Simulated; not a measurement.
# Electron–phonon scattering in BaCuAg in the AlB2 type

How good a conductor is BaCuAg in the AlB2 type when only phonons scatter, and how much computing does the answer need?

Calculated with an electronic-structure code; DFT PBE, scalar-relativistic, plane waves, PAW; PAW set soft_1.

The structure was built from a prototype and need not be the compound's stable phase.

## 1. The structure

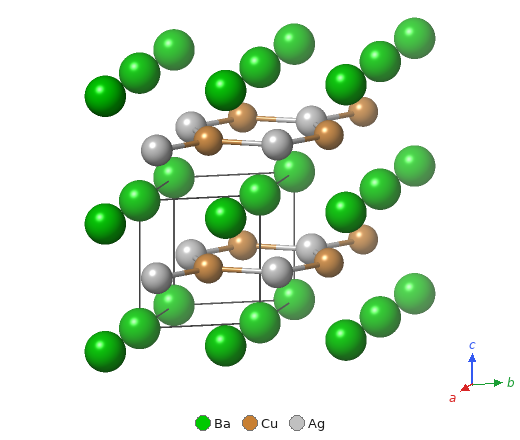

Start, viewed slightly off an axis; barium green, copper orange, silver light grey. 2×2×2 cells are drawn. Some periodic images of atoms are drawn too.

## 2. Relaxing cell and atoms

The structure is brought to rest under this functional.

Contents of input.yaml:

```yaml
crystal:
  lattice:
    - [4.66169, 0.0, 0.0]
    - [-2.33084, 4.03714, 0.0]
    - [0.0, 0.0, 4.89477]
  atoms:
    - { symbol: Ba, position: [0.0, 0.0, 0.0] }
    - { symbol: Cu, position: [0.33333333, 0.66666667, 0.5] }
    - { symbol: Ag, position: [0.66666667, 0.33333333, 0.5] }
kpoints:
  mp_grid: { grid: [9, 9, 6] }
hamiltonian:
  xc: pbe
  pseudopotentials: { kind: paw, paw: { folder: soft_1 } }
scf:
  occupations: { method: gaussian, width: 0.1 }
output:
  forces: true
  stress: true
  eigenvalues: true
relax:
  adjacent_minimum: "off"
  f_tol: 0.005
  max_steps: 80
  cell: { stress_tol: 0.05 }
```

Run with:

```bash
$ dft run input.yaml --threads 4 --pin off --max-ram 12288MiB --backend cpu --events-out ev --progress --plain --runs-dir out
```

Numbers of over 12 decimals in the logs are rounded to 6 here.

The program printed:

```text
Engine: dft, x86_64-unknown-linux-gnu
Pseudopotentials: kind: paw
Pseudopotential: Ba, paw, valence charge 10, recommended cutoff 420 eV (normal), soft_1/Ba.paw
Pseudopotential: Cu, paw, valence charge 19, recommended cutoff 420 eV (normal), soft_1/Cu.paw
Pseudopotential: Ag, paw, valence charge 19, recommended cutoff 420 eV (normal), soft_1/Ag.paw
Functional definition: PBE
  parameter kappa = 0.804
  parameter beta = 0.066725
  exchange = pbe_x(kappa = kappa, mu = beta*pi^2/3)
  correlation = pbe_c(beta = beta)
Crystal: 3 atoms, lattice volume = 92.119 Å³
Basis set: ecut = 420 eV, 1823 PW (Γ), exchange–correlation on 64×64×72 points (8 copies of the dense FFT grid, shifted against one another)
Bands: 29, of which v1, the nominal top of the filled ones, is band 24 counted from 1 (23 counted from 0)
Symmetry: 12 space group operations
Space group: P-6m2 (ITA 187), of the structure as read, at distance tolerance 4.5e-5 Å
k-points: 48 of 486 (time reversal used)
Non-local potential: Ba, projectors of the file, l = 0: 3, l = 1: 2, l = 2: 2, l = 3: 2
Non-local potential: Cu, projectors of the file, l = 0: 3, l = 1: 2, l = 2: 3, l = 3: 1
Non-local potential: Ag, projectors of the file, l = 0: 3, l = 1: 2, l = 2: 2, l = 3: 1
PAW form: soft (Blöchl's): semilocal exchange-correlation on the pseudo side does not see the compensation charge
PAW one-centre angular grid: Ba, 194 points (default); XC on 64 Gauss nodes
PAW one-centre angular grid: Cu, 590 points (default); XC on 64 Gauss nodes
PAW one-centre angular grid: Ag, 590 points (default); XC on 64 Gauss nodes
Initial density: superposition of atomic densities (chi_scale 0.1, normalization cell, long waves kept (reshape's long-wave potential 0.00 eV rms))
Initial wavefunctions: pseudopotential atomic-orbital guess
Functional: x = pbe(κ = 0.804, μ = 0.219515), c = pbe(β = 0.066725)
SCF iter   1: F=—  HF=-20175.113035 eV  |F-HF|=—  |Δ(HF+E_count)|=         —  Δρ=5.24e-1  dr2=2.33e2  ethr=3.10e-3  ⟨swp⟩=9.0  Hψ=7481  notcnv=0
preconditioner: auto → Kerker (q_TF=auto, 2.447 Å⁻¹)  [metal: Δε(μ)=0.005 eV  Ē_g=6.106 eV  σ=0.100 eV  W_gap=0.03  n_scr=20 (ndim 8)  ℏωp=21.2 eV  f_vac=0.000  D(μ)=7.32/eV (n_scr^D=82)]
SCF iter   2: F=—  HF=-20166.793756 eV  |F-HF|=—  |Δ(HF+E_count)|=    8.32e0  Δρ=1.60e-1  dr2=2.25e1  ethr=3.10e-3  ⟨swp⟩=3.4  Hψ=3349  notcnv=0  defer=2
SCF iter   3: F=—  HF=-20166.219073 eV  |F-HF|=—  |Δ(HF+E_count)|=   5.75e-1  Δρ=8.23e-2  dr2=6.27e0  ethr=3.10e-3  ⟨swp⟩=2.7  Hψ=2225  notcnv=0  defer=25
SCF iter   4: F=—  HF=-20166.092126 eV  |F-HF|=—  |Δ(HF+E_count)|=   1.27e-1  Δρ=4.58e-2  dr2=2.02e0  ethr=3.10e-3  ⟨swp⟩=2.2  Hψ=1614  notcnv=0  defer=25
SCF iter   5: F=—  HF=-20165.963457 eV  |F-HF|=—  |Δ(HF+E_count)|=   1.29e-1  Δρ=2.59e-2  dr2=6.86e-1  ethr=3.10e-3  ⟨swp⟩=1.2  Hψ=1824  notcnv=0  defer=24
SCF iter   6: F=—  HF=-20165.881471 eV  |F-HF|=—  |Δ(HF+E_count)|=   8.20e-2  Δρ=8.50e-3  dr2=7.41e-2  ethr=1.43e-3  ⟨swp⟩=2.6  Hψ=1700  notcnv=0  defer=28
SCF iter   7: F=—  HF=-20165.874915 eV  |F-HF|=—  |Δ(HF+E_count)|=   6.56e-3  Δρ=2.13e-3  dr2=5.62e-3  ethr=1.54e-4  ⟨swp⟩=1.8  Hψ=1888  notcnv=0  defer=27
SCF iter   8: F=—  HF=-20165.874508 eV  |F-HF|=—  |Δ(HF+E_count)|=   4.07e-4  Δρ=6.68e-4  dr2=4.31e-4  ethr=1.17e-5  ⟨swp⟩=2.0  Hψ=1926  notcnv=0  defer=27
SCF iter   9: F=—  HF=-20165.874491 eV  |F-HF|=—  |Δ(HF+E_count)|=   1.76e-5  Δρ=3.57e-4  dr2=7.12e-5  ethr=8.98e-7  ⟨swp⟩=2.0  Hψ=1768  notcnv=0  defer=27
SCF iter  10: F=—  HF=-20165.874478 eV  |F-HF|=—  |Δ(HF+E_count)|=   1.24e-5  Δρ=1.93e-4  dr2=2.84e-5  ethr=1.48e-7  ⟨swp⟩=2.3  Hψ=2457  notcnv=0  defer=27
SCF iter  11: F=—  HF=-20165.874475 eV  |F-HF|=—  |Δ(HF+E_count)|=   3.40e-6  Δρ=6.54e-5  dr2=3.68e-6  ethr=5.92e-8  ⟨swp⟩=2.0  Hψ=1518  notcnv=0  defer=27
SCF iter  12: F=—  HF=-20165.874475 eV  |F-HF|=—  |Δ(HF+E_count)|=   7.47e-8  Δρ=4.24e-5  dr2=1.36e-6  ethr=7.66e-9  ⟨swp⟩=2.0  Hψ=1762  notcnv=0  defer=27
SCF iter  13: F=-20165.874475 eV  HF=-20165.874475 eV  |F-HF|=4.89e-8  |Δ(HF+E_count)|=   1.52e-7  Δρ=8.64e-6  dr2=7.20e-8  ethr=2.08e-10  ⟨swp⟩=9.0  Hψ=6931  notcnv=0
SCF 1 converged in 13 iterations: F = -20165.874475 eV  dr2 = 7.20e-8
  greatest PAW one-centre occupation: 1.001 electrons in one spin orbital (limit 2), on the Ag atom at site 2 (counted from 0), in its partial waves of l = 0
relax step   1: F+E_penalty+E_count = -20165.87447476 eV  Δ(F+E_penalty+E_count) = +0.000e0 eV  max|allowed force component| = 1.628e-17 eV/Å  Δτ_max = 0.0000 Å  P = -2.440 GPa  Ω = 92.119 Å³  (13 SCF iters, dr2 threshold 1.00e-7 eV, accepted)
Crystal: 3 atoms, lattice volume = 86.312 Å³
Basis set: ecut = 420 eV, 1677 PW (Γ), exchange–correlation on 64×64×72 points (8 copies of the dense FFT grid, shifted against one another)
Initial density: handed on by an earlier stage of this run
Initial wavefunctions: those handed on with the density
iter 1 solved again at ethr=3.53e-4 eV; its pass at ethr=3.10e-3 eV (dr2=1.70e-1 eV) is discarded
SCF iter   1: F=—  HF=-20165.994467 eV  |F-HF|=—  |Δ(HF+E_count)|=         —  Δρ=1.41e-2  dr2=1.71e-1  ethr=3.53e-4  ⟨swp⟩=1.0  Hψ=7601  notcnv=0
preconditioner: auto → Kerker (q_TF=auto, 2.474 Å⁻¹)  [metal: Δε(μ)=0.089 eV  Ē_g=7.564 eV  σ=0.100 eV  W_gap=0.42  n_scr=20 (ndim 8)  ℏωp=21.9 eV  f_vac=0.000  D(μ)=1.65/eV (n_scr^D=8)]
SCF iter   2: F=—  HF=-20165.970349 eV  |F-HF|=—  |Δ(HF+E_count)|=   2.41e-2  Δρ=3.06e-3  dr2=2.00e-2  ethr=3.53e-4  ⟨swp⟩=2.0  Hψ=1663  notcnv=0
SCF iter   3: F=—  HF=-20165.966015 eV  |F-HF|=—  |Δ(HF+E_count)|=   4.33e-3  Δρ=2.32e-3  dr2=8.85e-3  ethr=4.17e-5  ⟨swp⟩=2.0  Hψ=1861  notcnv=0
SCF iter   4: F=—  HF=-20165.964586 eV  |F-HF|=—  |Δ(HF+E_count)|=   1.43e-3  Δρ=8.55e-4  dr2=1.30e-3  ethr=1.84e-5  ⟨swp⟩=1.8  Hψ=1671  notcnv=0
SCF iter   5: F=—  HF=-20165.964410 eV  |F-HF|=—  |Δ(HF+E_count)|=   1.77e-4  Δρ=4.15e-4  dr2=1.60e-4  ethr=2.70e-6  ⟨swp⟩=2.0  Hψ=1980  notcnv=0
SCF iter   6: F=—  HF=-20165.964353 eV  |F-HF|=—  |Δ(HF+E_count)|=   5.71e-5  Δρ=1.14e-4  dr2=1.68e-5  ethr=3.33e-7  ⟨swp⟩=2.0  Hψ=2289  notcnv=0
SCF iter   7: F=—  HF=-20165.964358 eV  |F-HF|=—  |Δ(HF+E_count)|=   5.74e-6  Δρ=3.86e-5  dr2=2.64e-6  ethr=3.49e-8  ⟨swp⟩=2.5  Hψ=2159  notcnv=0
SCF iter   8: F=—  HF=-20165.964358 eV  |F-HF|=—  |Δ(HF+E_count)|=   1.94e-7  Δρ=1.48e-5  dr2=3.93e-7  ethr=5.50e-9  ⟨swp⟩=2.1  Hψ=2015  notcnv=0
SCF iter   9: F=-20165.964358 eV  HF=-20165.964358 eV  |F-HF|=1.85e-8  |Δ(HF+E_count)|=   9.52e-8  Δρ=4.44e-6  dr2=4.92e-8  ethr=6.25e-10  ⟨swp⟩=7.1  Hψ=6028  notcnv=0
SCF 2 converged in 9 iterations: F = -20165.964358 eV  dr2 = 4.92e-8
[...]
iter 1 solved again at ethr=1.10e-4 eV; its pass at ethr=3.10e-3 eV (dr2=5.26e-2 eV) is discarded
SCF iter   1: F=—  HF=-20165.990526 eV  |F-HF|=—  |Δ(HF+E_count)|=         —  Δρ=8.04e-3  dr2=5.35e-2  ethr=1.10e-4  ⟨swp⟩=1.0  Hψ=7591  notcnv=0
preconditioner: auto → Kerker (q_TF=auto, 2.490 Å⁻¹)  [metal: Δε(μ)=0.052 eV  Ē_g=7.731 eV  σ=0.100 eV  W_gap=0.28  n_scr=20 (ndim 8)  ℏωp=22.3 eV  f_vac=0.000  D(μ)=1.71/eV (n_scr^D=8)]
SCF iter   2: F=—  HF=-20165.982781 eV  |F-HF|=—  |Δ(HF+E_count)|=   7.75e-3  Δρ=1.83e-3  dr2=6.01e-3  ethr=1.10e-4  ⟨swp⟩=2.0  Hψ=1637  notcnv=0
SCF iter   3: F=—  HF=-20165.981341 eV  |F-HF|=—  |Δ(HF+E_count)|=   1.44e-3  Δρ=1.37e-3  dr2=2.94e-3  ethr=1.25e-5  ⟨swp⟩=2.0  Hψ=1703  notcnv=0
SCF iter   4: F=—  HF=-20165.980868 eV  |F-HF|=—  |Δ(HF+E_count)|=   4.74e-4  Δρ=5.52e-4  dr2=4.17e-4  ethr=6.13e-6  ⟨swp⟩=2.0  Hψ=1693  notcnv=0
SCF iter   5: F=—  HF=-20165.980810 eV  |F-HF|=—  |Δ(HF+E_count)|=   5.81e-5  Δρ=2.47e-4  dr2=4.84e-5  ethr=8.69e-7  ⟨swp⟩=2.0  Hψ=1967  notcnv=0
SCF iter   6: F=—  HF=-20165.980813 eV  |F-HF|=—  |Δ(HF+E_count)|=   3.12e-6  Δρ=7.29e-5  dr2=5.90e-6  ethr=1.01e-7  ⟨swp⟩=2.2  Hψ=2342  notcnv=0
SCF iter   7: F=—  HF=-20165.980815 eV  |F-HF|=—  |Δ(HF+E_count)|=   2.52e-6  Δρ=2.74e-5  dr2=9.39e-7  ethr=1.23e-8  ⟨swp⟩=2.0  Hψ=2056  notcnv=0
SCF iter   8: F=—  HF=-20165.980815 eV  |F-HF|=—  |Δ(HF+E_count)|=   1.17e-7  Δρ=8.86e-6  dr2=1.03e-7  ethr=6.25e-10  ⟨swp⟩=6.1  Hψ=6331  notcnv=0
SCF iter   9: F=-20165.980815 eV  HF=-20165.980815 eV  |F-HF|=3.63e-9  |Δ(HF+E_count)|=   2.15e-8  Δρ=2.45e-6  dr2=1.26e-8  ethr=2.14e-10  ⟨swp⟩=4.0  Hψ=4196  notcnv=0
SCF 3 converged in 9 iterations: F = -20165.980815 eV  dr2 = 1.26e-8
relax step   3: F+E_penalty+E_count = -20165.98081508 eV  Δ(F+E_penalty+E_count) = -1.646e-2 eV  max|allowed force component| = 2.621e-17 eV/Å  Δτ_max = 0.0000 Å  P = +0.421 GPa  Ω = 83.018 Å³  energy of the carried Pulay correction = +2.164e-3 eV  (9 SCF iters, dr2 threshold 3.00e-7 eV, accepted)
[...]
relax step   4: F+E_penalty+E_count = -20165.98199922 eV  Δ(F+E_penalty+E_count) = -1.184e-3 eV  max|allowed force component| = 3.277e-17 eV/Å  Δτ_max = 0.0000 Å  P = +0.110 GPa  Ω = 83.620 Å³  energy of the carried Pulay correction = +2.001e-3 eV  (7 SCF iters, dr2 threshold 3.00e-7 eV, accepted)
[...]
relax step   5: F+E_penalty+E_count = -20165.98202063 eV  Δ(F+E_penalty+E_count) = -2.140e-5 eV  max|allowed force component| = 2.621e-17 eV/Å  Δτ_max = 0.0000 Å  P = -0.002 GPa  Ω = 83.869 Å³  energy of the carried Pulay correction = +1.937e-3 eV  (7 SCF iters, dr2 threshold 3.79e-8 eV, accepted)
Basis set: ecut = 420 eV, 1653 PW (Γ), exchange–correlation on 64×64×60 points (8 copies of the dense FFT grid, shifted against one another)
Initial wavefunctions: pseudopotential atomic-orbital guess (no wavefunctions were taken with the density)
iter 1 solved again at ethr=7.23e-7 eV; its pass at ethr=3.10e-3 eV (dr2=3.47e-4 eV) is discarded
SCF iter   1: F=—  HF=-20165.980159 eV  |F-HF|=—  |Δ(HF+E_count)|=         —  Δρ=1.65e-4  dr2=4.46e-6  ethr=7.23e-7  ⟨swp⟩=2.9  Hψ=9859  notcnv=0
preconditioner: auto → Kerker (q_TF=auto, 2.486 Å⁻¹)  [metal: Δε(μ)=0.028 eV  Ē_g=7.792 eV  σ=0.100 eV  W_gap=0.16  n_scr=20 (ndim 8)  ℏωp=22.2 eV  f_vac=0.000  D(μ)=1.71/eV (n_scr^D=8)]
SCF iter   2: F=—  HF=-20165.980172 eV  |F-HF|=—  |Δ(HF+E_count)|=   1.31e-5  Δρ=3.60e-4  dr2=6.45e-5  ethr=9.29e-9  ⟨swp⟩=2.0  Hψ=2548  notcnv=0
SCF iter   3: F=—  HF=-20165.980178 eV  |F-HF|=—  |Δ(HF+E_count)|=   6.06e-6  Δρ=2.58e-4  dr2=3.04e-5  ethr=9.29e-9  ⟨swp⟩=2.1  Hψ=2558  notcnv=0
SCF iter   4: F=—  HF=-20165.980167 eV  |F-HF|=—  |Δ(HF+E_count)|=   1.09e-5  Δρ=1.91e-5  dr2=9.34e-8  ethr=9.29e-9  ⟨swp⟩=2.0  Hψ=2544  notcnv=0
SCF iter   5: F=—  HF=-20165.980167 eV  |F-HF|=—  |Δ(HF+E_count)|=   4.88e-7  Δρ=1.27e-5  dr2=2.66e-8  ethr=1.95e-10  ⟨swp⟩=2.0  Hψ=2542  notcnv=0
SCF iter   6: F=—  HF=-20165.980168 eV  |F-HF|=—  |Δ(HF+E_count)|=   1.30e-7  Δρ=3.94e-6  dr2=4.41e-9  ethr=5.55e-11  ⟨swp⟩=2.0  Hψ=2545  notcnv=0
SCF iter   7: F=—  HF=-20165.980168 eV  |F-HF|=—  |Δ(HF+E_count)|=   4.36e-9  Δρ=3.40e-7  dr2=7.74e-11  ethr=9.19e-12  ⟨swp⟩=2.0  Hψ=1966  notcnv=0
SCF iter   8: F=-20165.980168 eV  HF=-20165.980168 eV  |F-HF|=7.28e-12  |Δ(HF+E_count)|=  2.18e-11  Δρ=8.73e-8  dr2=8.02e-12  ethr=1.00e-12  ⟨swp⟩=5.8  Hψ=6059  notcnv=0
SCF 6 converged in 8 iterations: F = -20165.980168 eV  dr2 = 8.02e-12
relax step   6: F+E_penalty+E_count = -20165.98016763 eV  Δ(F+E_penalty+E_count) = +1.853e-3 eV  max|allowed force component| = 1.696e-17 eV/Å  Δτ_max = 0.0000 Å  P = -0.003 GPa  Ω = 83.869 Å³  stress off target by 1.79e-2 GPa  SCF on the basis re-selected at this cell (its energy is not comparable with the rows above)  (8 SCF iters)
basis re-selected at this cell: Δ(F+E_penalty+E_count) = +1.853e-3 eV, ΔP = -0.002 GPa vs the last step (what re-selecting the basis moved, of the pressure what is left beyond the Pulay correction that the steps carried, after the strain that the cell walked since its last selection, with what the two solves' SCF thresholds leave and, on support functions, any second-order correction that the steps lacked; it is no measure of the basis error at this ecutwfc). The dense FFT grid was sized anew with the basis: this SCF ran on 32×32×30 points, the steps before it on 32×32×36, so part of this shift can come from that change (see relax.cell in the input reference). [rest of the remark cut]
SCF converged after 8 iterations
Free energy (F): -20165.980168 eV
Harris-Foulkes:  -20165.980168 eV  (|F-HF|=7.28e-12)
Internal energy: -20165.971614 eV  (E = F + TS)
E sigma→0 (E₀):  -20165.975891 eV
Entropy (-TS):   -0.008553 eV (-2.851 meV/atom)
Fermi energy:    10.173905 eV
--- Per-component energies (eV) ---
  E_band       = -889.488679
  E_kinetic    = 889.651557
  E_local      = -9905.844697  (includes V_loc(G=0)·N_el)
  E_nonlocal   = 1021.937418
  E_hartree    = 4409.979351
  E_xc         = -424.057259
  E_vxc        = -415.471158  (∫ρ·V_xc dr)
  E_paw        = -10973.854790  (= ΣΔE_a)
  E_vpaw       = -1299.721647  (= ΣTr[D̂ρ^β])
  E_aug_tail   = 0.001304  (compensation charges beyond the density's cutoff)
  E_ewald      = -5183.784499
  E_smearing   = -0.008553  (= −TS)
  E_closure    = 0.000000  (closes the sum)
  Σ components = -20165.980168   (vs F -20165.980168, Δ=0.00e0)
--- Forces (eV/Å), atoms counted from 1 ---
  atom   1  Ba     0.00000000     0.00000000    -0.00000000
  atom   2  Cu     0.00000000     0.00000000     0.00000000
  atom   3  Ag    -0.00000000    -0.00000000    -0.00000000
  max |Σ_I F_I| component: 4.63e-18 eV/Å
--- Stress (GPa, compression-positive) ---
        0.003734       0.000000      -0.000000
        0.000000       0.003734      -0.000000
       -0.000000      -0.000000      -0.017860
  P = ⅓ Tr σ = -0.0035 GPa (-0.035 kbar)
--- Band table (eV; the first three rows and the last of 48) ---
  k-point 0: bands = [... 20 lower, 7.6532, 7.7924, 7.7924, 11.3615, 11.3615, 11.4723, 12.8672, 13.9424, ... 1 higher]
  k-point 1: bands = [... 20 lower, 7.6931, 7.8033, 7.8033, 10.8313, 11.6168, 11.6168, 12.9609, 13.9735, ... 1 higher]
  k-point 2: bands = [... 20 lower, 7.7841, 7.8083, 7.8083, 9.3439, 12.3196, 12.3196, 13.3326, 13.3326, ... 1 higher]
  k-point 47: bands = [... 20 lower, 7.8617, 7.8755, 8.1691, 8.2323, 10.8955, 10.9353, 11.2965, 14.6400, ... 1 higher]
--- Relaxed structure (5 steps of the walk, 5 accepted, 1 SCFs on fresh bases) ---
  F+E_penalty+E_count = -20165.98016763 eV   max|allowed force component| = 1.696e-17 eV/Å   (the final SCF, on the basis selected at the relaxed cell)
  cell:  # Å, volume = 83.8690 Å³
    - [4.658137, -2.884551743703863e-6, 0]
    - [-2.329066, 4.034066, 6.6434169207544376e-18]
    - [0, 8.054706624793157e-18, 4.463198]
  atoms:
    - { symbol: Ba, position: [0, 0, 0] }
    - { symbol: Cu, position: [0.333333, 0.666667, 0.500000] }
    - { symbol: Ag, position: [0.666667, 0.333333, 0.500000] }
```

Run time: 15 s. Hardware: 4 threads of INTEL XEON PLATINUM 8581C at 2.30GHz (Emerald Rapids), shared host; peak memory 0.51 GiB; 55 s of CPU time.

The steps of the relaxation:

```
step  energy less that of the first step (eV)  largest force component (eV/Å)  pressure (GPa)  volume (Å³)
   1                                   0.0000                          0.0000           -2.44        92.12
   2                                  -0.0899                          0.0000           -0.76        86.31
   3                                  -0.1063                          0.0000            0.42        83.02
   4                                  -0.1075                          0.0000            0.11        83.62
   5                                  -0.1075                          0.0000            0.00        83.87
  6*                                  -0.1057                          0.0000            0.00        83.87
```

Relaxation steps marked * repeat the geometry before them on a plane-wave basis chosen anew for their cell, so energy and pressure can jump there.

The run keeps the 12 symmetry operations that it works with, so distortions that break them were not tested.

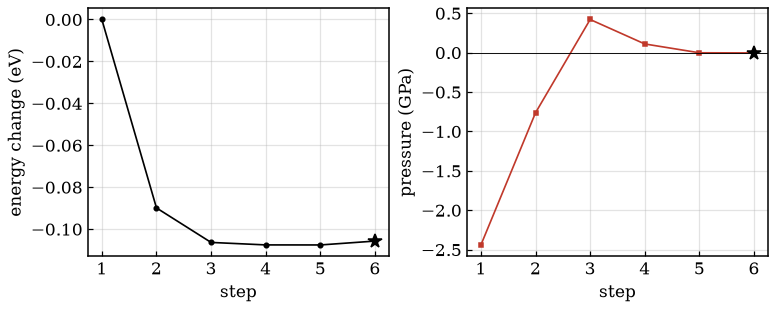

Energy and pressure along the relaxation. Stars mark steps on a basis chosen anew.

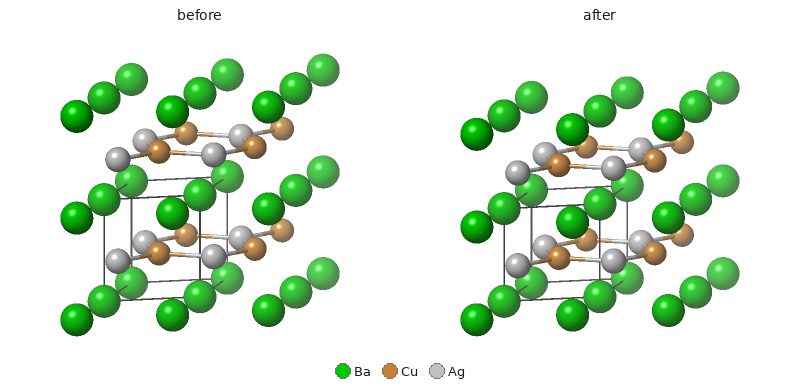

Before and after, at one scale.

```
conventional cell, symmetrised  before  after  change
                         a (Å)   4.662  4.658  -0.1 %
                         b (Å)   4.662  4.658  -0.1 %
                         c (Å)   4.895  4.463  -8.8 %
              volume (Å³/atom)   30.71  27.96  -9.0 %
```

The relaxed structure:

```xyz
3
Lattice="4.6581 0.0000 0.0000 -2.3291 4.0341 0.0000 0.0000 0.0000 4.4632" Properties=species:S:1:pos:R:3 pbc="T T T"
Ba    0.0000    0.0000    0.0000
Cu    0.0000    2.6894    2.2316
Ag    2.3291    1.3447    2.2316
```

This step gave:

* pressure: -0.003464 GPa
* volume per atom: 27.96 Å³/atom
* metallic on mesh: yes
* gap on the k-mesh: 0 eV

The largest force is now zero by symmetry and the largest stress component 0.018 GPa.

## 3. Relaxing cell and atoms

The relaxation is repeated from the new cell as a check.

input.yaml, the sections that differ from step 2:

```yaml
crystal:
  lattice:
    - [4.6581368236, -2.8846e-06, 0.0]
    - [-2.3290659137, 4.0340662658, 0.0]
    - [0.0, 0.0, 4.4631975567]
  atoms:
    - { symbol: Ba, position: [0.0, 0.0, 0.0] }
    - { symbol: Cu, position: [0.3333333333, 0.6666666667, 0.5] }
    - { symbol: Ag, position: [0.6666666667, 0.3333333333, 0.5] }
kpoints:
  mp_grid: { grid: [9, 9, 8] }
# hamiltonian, scf, output, relax: as in step 2
```

The program printed:

```text
[the first part of the log is left out]
  E_vxc        = -415.473743  (∫ρ·V_xc dr)
  E_paw        = -10973.994073  (= ΣΔE_a)
  E_vpaw       = -1299.984002  (= ΣTr[D̂ρ^β])
  E_aug_tail   = 0.001269  (compensation charges beyond the density's cutoff)
  E_ewald      = -5200.831637
  E_smearing   = -0.008404  (= −TS)
  E_closure    = -0.000000  (closes the sum)
  Σ components = -20165.970630   (vs F -20165.970630, Δ=0.00e0)
[...]
--- Stress (GPa, compression-positive) ---
       -0.017494       0.000000       0.000000
        0.000000      -0.017494       0.000000
        0.000000       0.000000      -0.015852
  P = ⅓ Tr σ = -0.0169 GPa (-0.169 kbar)
--- Band table (eV; the first three rows and the last of 60) ---
[...]
--- Relaxed structure (4 steps of the walk, 4 accepted, 1 SCFs on fresh bases) ---
[...]
cell:  # Å, volume = 83.7123 Å³
    - [4.677832, -2.89677534369446e-6, 0.0]
    - [-2.338914, 4.051123, 0.0]
    - [0.0, 0.0, 4.417426]
  atoms:
    - { symbol: Ba, position: [0, 0, 0.0] }
    - { symbol: Cu, position: [0.333333, 0.666667, 0.500000] }
    - { symbol: Ag, position: [0.666667, 0.333333, 0.500000] }
```

Elapsed: 15 s, on 4 threads; peak memory 0.52 GiB; 55 s of CPU time.

Step by step:

```
step  energy less that of the first step (eV)  largest force component (eV/Å)  pressure (GPa)  volume (Å³)
   1                                   0.0000                          0.0000            0.00        83.87
   2                                  -0.0002                          0.0000            0.00        83.84
   3                                  -0.0006                          0.0000            0.02        83.60
   4                                  -0.0005                          0.0000           -0.02        83.71
   5                                  -0.0005                          0.0000           -0.02        83.71
```

The log counts 1 steps on a newly chosen plane-wave basis, not all of them marked here; energy and pressure can jump at such steps.

```
conventional cell, symmetrised  before  after  change
                         a (Å)   4.658  4.678  +0.4 %
                         b (Å)   4.658  4.678  +0.4 %
                         c (Å)   4.463  4.417  -1.0 %
              volume (Å³/atom)   27.96  27.90  -0.2 %
```

Final coordinates:

```xyz
3
Lattice="4.6778 0.0000 0.0000 -2.3389 4.0511 0.0000 0.0000 0.0000 4.4174" Properties=species:S:1:pos:R:3 pbc="T T T"
Ba    0.0000    0.0000    0.0000
Cu    0.0000    2.7007    2.2087
Ag    2.3389    1.3504    2.2087
```

This step gave:

- pressure: -0.01695 GPa
- volume per atom: 27.90 Å³/atom

The largest force is now zero by symmetry and the largest stress component 0.017 GPa.

(Continued in part 2 of 4.)

[Logs are printed without paths, hosts, clocks, repeated set-up lines and the standing remarks that a program may print on its own settings, such as how far it seeks lower states.]

[Hosts, paths, dates, database ids (printed as entryN), source tags and the programs' standing remarks are cut or masked in the printed files.]
